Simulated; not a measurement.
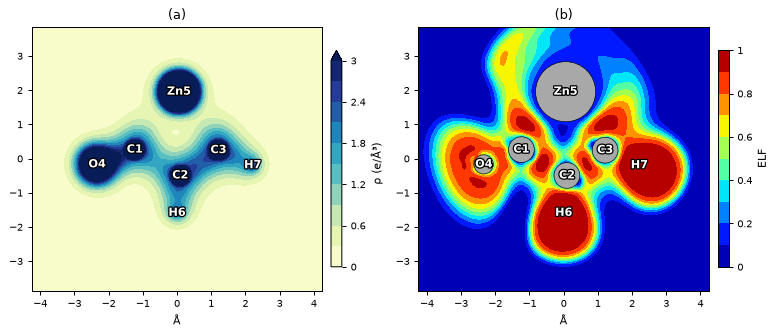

*C$_{3}$H$_{2}$OZn (SMILES O=[C]1C=[CH][Zn]1). (a) electron density; (b) ELF on the molecular plane. Grey discs cover the atomic cores in the ELF map.*

Geometry: B3LYP-D3(BJ)/def2-SVP.

Theory: isolated molecule in a Gaussian basis; Kohn-Sham density functional theory, functional PBE0.

```yaml
atoms:
  - { symbol: C, position_ang: [-1.1489, -2.8277, 0.6537] }
  - { symbol: C, position_ang: [-1.2397, -1.3376, 0.9927] }
  - { symbol: C, position_ang: [-2.2018, -0.6338, 0.3811] }
  - { symbol: O, position_ang: [-0.3916, -3.6422, 1.0625] }
  - { symbol: Zn, position_ang: [-2.8026, -2.3466, -0.6011] }
  - { symbol: H, position_ang: [-0.4918, -0.9883, 1.7180] }
  - { symbol: H, position_ang: [-2.3500, 0.4344, 0.5545] }
```

Question: What does the map show?

Answer:
- The section cuts through C, O, Zn and H sites.
- C–O (1.18 Å): the density is about 3.6 e/Å³ at the midpoint; the ELF peaks at about 0.85 between the atoms: a multiple bond.
- C–C (1.34 Å): the density is about 2.3 e/Å³ at the midpoint; the ELF peaks at about 0.90 between the atoms: a multiple bond.
- C–Zn (2.06 Å): the density is about 0.56 e/Å³ at the midpoint; the ELF peaks at about 0.85 in the valence shell of C, 0.7 Å from its nucleus, and is about 0.30 at the midpoint.
- C–H (1.09 Å): the density is about 2 e/Å³ at the midpoint; the ELF climbs to about 1 towards the hydrogen, as it does in any bond to H: an ordinary covalent bond to hydrogen.
- C–C (1.53 Å): the density is about 1.6 e/Å³ at the midpoint; the ELF peaks at about 0.95 between the atoms, as expected for a covalent bond.
- The ELF also peaks beside O4, away from the bonds: lone-pair regions.

Time and hardware: the run behind this (7 atoms in its input) needed 29 s (wall time) on one thread of Intel Xeon at 2.5 GHz (Skylake/Cascade Lake). Launch command: `dft run input.yaml --threads 1 --pin off --max-ram 2610MiB --events-out events.jsonl --progress --plain --runs-dir runs`. The host was shared, and the program was a development build.
